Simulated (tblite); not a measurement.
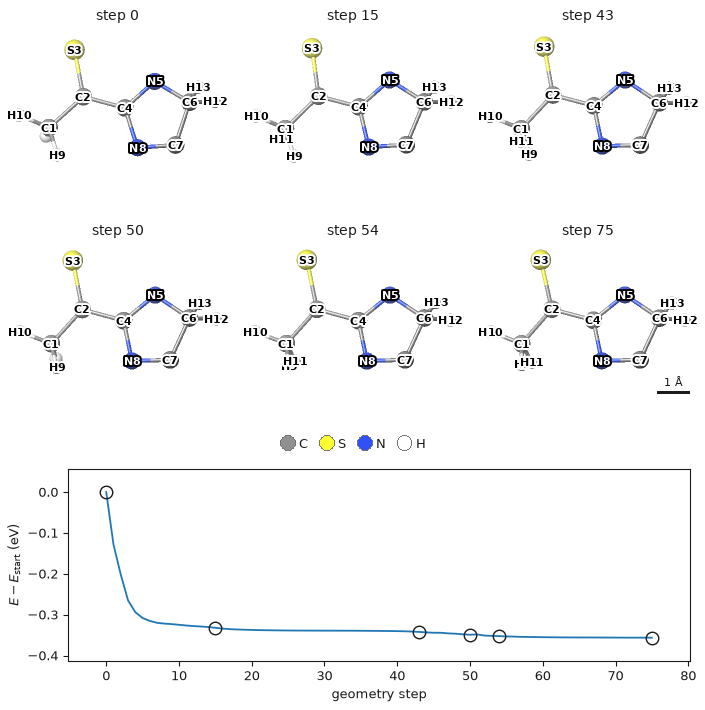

Frames of a relaxation of C5H5N2S (multiplicity 2), marked on the history of the run. The picture is a ball-and-stick view, seen at a tilt.

Level of theory: tblite, GFN2-xTB geometry optimisation, gas phase. 

Describe the path.

Answer. The largest move after the best rigid fit is that of H11, 0.64 Å. Largest moves by element: H 0.64 Å, S 0.49 Å, C 0.19 Å, N 0.19 Å. Among the contacts that change: C1–H10 1.125 → 1.086 Å, C2–C4 1.482 → 1.446 Å, C6–C7 1.464 → 1.497 Å, C4–N5 1.274 → 1.295 Å. Among the angles between lasting bonds that change: C1–C2–S3 117.7° → 124.1°, C2–C4–N8 126.7° → 120.5°, H12–C6–H13 113.2° → 108.0°. Groups turn about C1–C2 by about 40°. After 75 geometry steps the energy has fallen by 0.356 eV. Cost: 1.5 s on 1 thread of Intel(R) Xeon(R) Processor @ 2.50GHz, on a shared host. From step 0 to 15: C7 moves most (0.15 Å), energy −0.332 eV. From step 15 to 43: H11 moves most (0.18 Å), energy −0.010 eV. From step 43 to 50: H11 moves most (0.19 Å), energy −0.007 eV. From step 50 to 54: H10 moves most (0.15 Å), energy −0.003 eV. From step 54 to 75: H10 moves most (0.09 Å), energy −0.004 eV.

```
step  E − E(0), eV
   0        0.0000
   1       -0.1285
   2       -0.2020
   3       -0.2651
   4       -0.2939
   5       -0.3081
   6       -0.3154
   7       -0.3200
   8       -0.3219
   9       -0.3231
  10       -0.3247
  13       -0.3289
  17       -0.3355
  20       -0.3374
  24       -0.3385
  27       -0.3389
  31       -0.3391
  34       -0.3392
  37       -0.3397
  41       -0.3406
  44       -0.3433
  48       -0.3466
  51       -0.3483
  54       -0.3524
  58       -0.3545
  61       -0.3553
  65       -0.3558
  68       -0.3559
  72       -0.3562
  75       -0.3563
```
